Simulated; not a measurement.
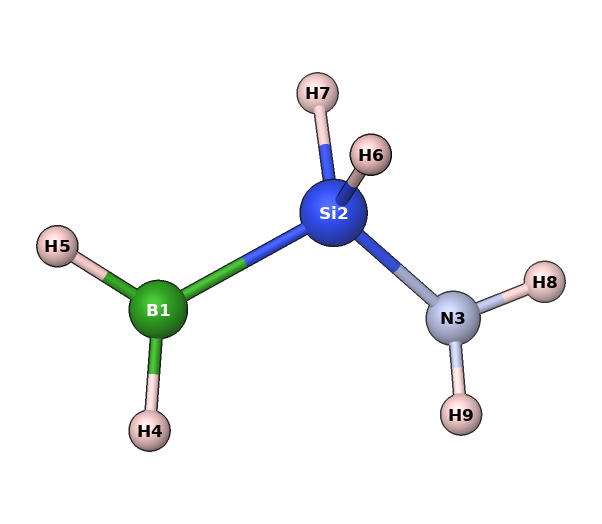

The computed structure is the end point of a PBE0-D4/def2-TZVP optimisation. No frequency run is at hand to confirm it as a minimum.

What is the geometry at B1?

Answer. B1 has 3 neighbours (Si2 at 2.00, H4 at 1.20, H5 at 1.20 Å); the arrangement is trigonal planar.

How are the neighbours of atom 2 arranged?

Answer. Si2 has 4 neighbours (B1 at 2.00, N3 at 1.72, H6 at 1.51, H7 at 1.49 Å); the arrangement is tetrahedral.

Time and hardware: the PBE0-D4/def2-TZVP relaxation behind this (9 atoms in its input) took 29 s (wall time) on 2 threads of Arm Neoverse V2. The host was shared with other jobs. The program was a development build.
